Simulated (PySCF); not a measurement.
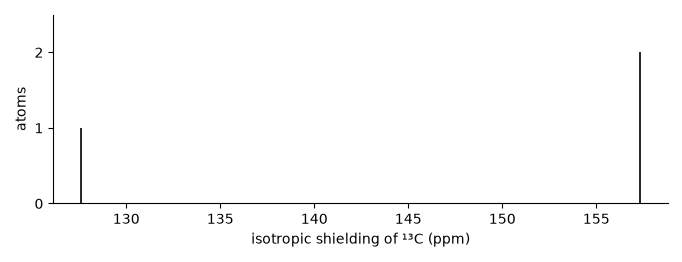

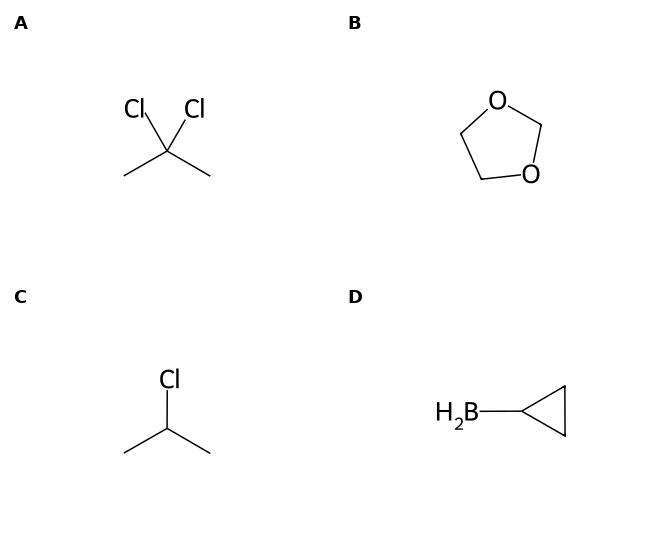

The sticks are computed shieldings of one of the molecules, for one fixed geometry (GFN2-xTB) with near-equal lines merged to their mean. Low shielding means a high chemical shift. Method: GIAO PBE0/pcSseg-1 NMR shielding, non-relativistic, gas phase (PySCF 2.14.0).

### Which molecule gives this pattern?

C, `CC(C)Cl`. Its 3 C atoms give lines at 127.6, 157.3 (2 atoms) ppm.

The geometry is semi-empirical. Around B such bond lengths and angles can be off by a tenth of an ångström or more and by several degrees, and values that hang on the shape move with them.

Time and hardware: 4 timed runs behind this (PBE0/pcSseg-1 NMR shielding; inputs of 11 atoms) took 6 to 10 s of wall time each, on one thread (processor not recorded).
